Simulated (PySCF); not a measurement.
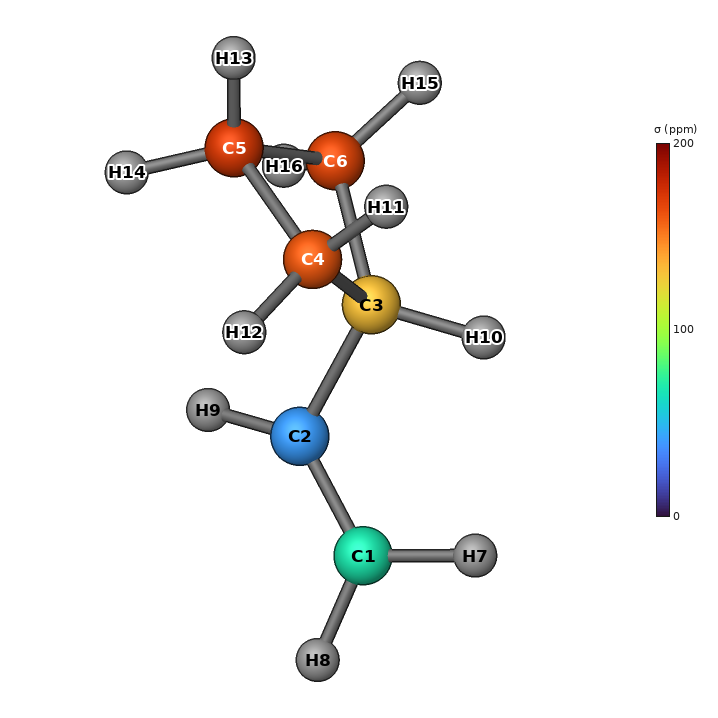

Atoms are coloured by their isotropic NMR shieldings (C only, the others grey). Geometry: a frame of a GFN2-xTB molecular-dynamics simulation, not a minimum. Method: GIAO PBE0/pcSseg-1 NMR shielding, non-relativistic, gas phase (PySCF 2.14.0).

Which C atom is the most shielded (lowest chemical shift)?

Answer. C5 (170.1 ppm).

Which C atom is the least shielded (highest chemical shift)?

Answer. C2 (40.9 ppm).

How wide is the range of C shifts?

Answer. 129.2 ppm.

List the isotropic NMR shieldings of the C atoms.

| atom | σ (ppm) |
| --- | --- |
| C1 | 68.8 |
| C2 | 40.9 |
| C3 | 130.5 |
| C4 | 159.8 |
| C5 | 170.1 |
| C6 | 165.5 |

Cost: the PBE0/pcSseg-1 NMR shielding run behind this (16 atoms in its input) took 48 s of wall time on one thread (processor not recorded).
